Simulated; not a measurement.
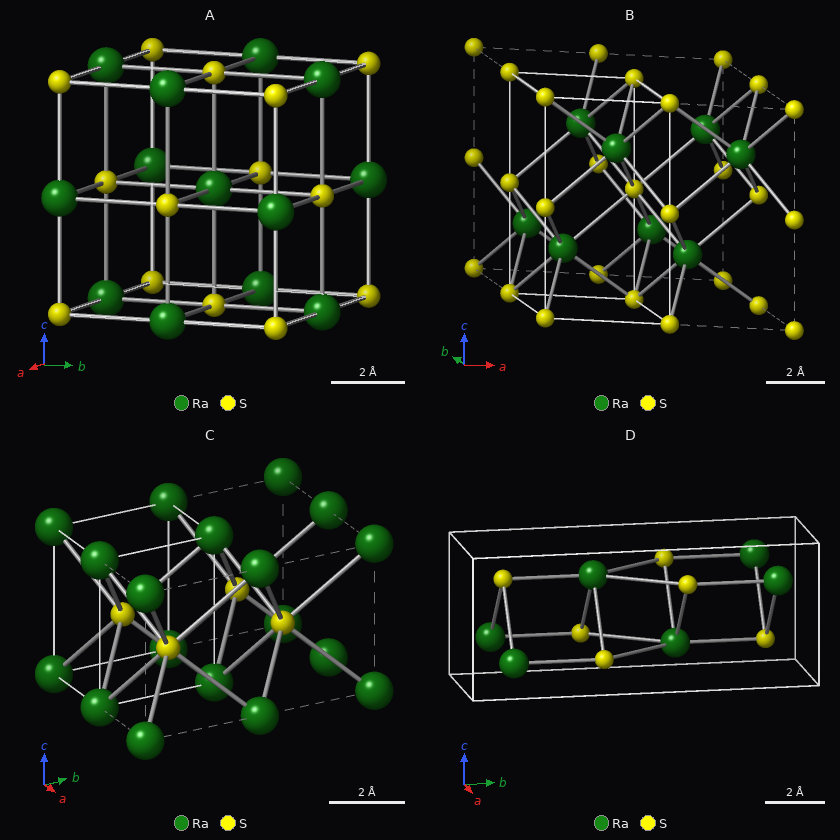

Four structures of RaS, each relaxed to rest (conventional cells in solid outline, small ones repeated, each panel with its own scale). Method: DFT PBEsol, scalar-relativistic, plane waves, PAW, without spin polarisation.

Give the type and space group of each panel.

Answer. A: rock salt (NaCl type), Fm-3m; B: anti-NiAs type, P6_3/mmc; C: tungsten carbide (WC) type, P-6m2; D: 8 atoms a cell on a base-centred orthorhombic lattice, Cmcm.

Rank them by energy, lowest first.

Answer. A, then B (+38 meV/atom), D (+98 meV/atom) and C (+109 meV/atom), energies at zero smearing.

Collect the results in a table.

Answer.
| panel | structure | E − E(lowest) (meV/atom) | volume (Å³/atom) | gap (eV) |
| --- | --- | --- | --- | --- |
| A | Fm-3m | 0 | 34.7 | 2.20 |
| B | P6_3/mmc | 38 | 34.0 | 2.03 |
| D | Cmcm | 98 | 31.7 | 2.11 |
| C | P-6m2 | 109 | 34.0 | 1.90 |

Some of these may be structure types tried for this composition rather than known phases, and the most stable form need not be among them. Gaps are taken on the k-mesh or band path of each run.

Wall times: PBEsol elastic-constant run (2 atoms), 7.2 s; PBEsol fixed-volume relaxation (2 runs, 4 atoms), 12 to 29 s each; PBEsol single point (2 atoms), 58 s. They ran on 4 threads (processor not recorded). Each time covers all that its run computed. The program was a development build.
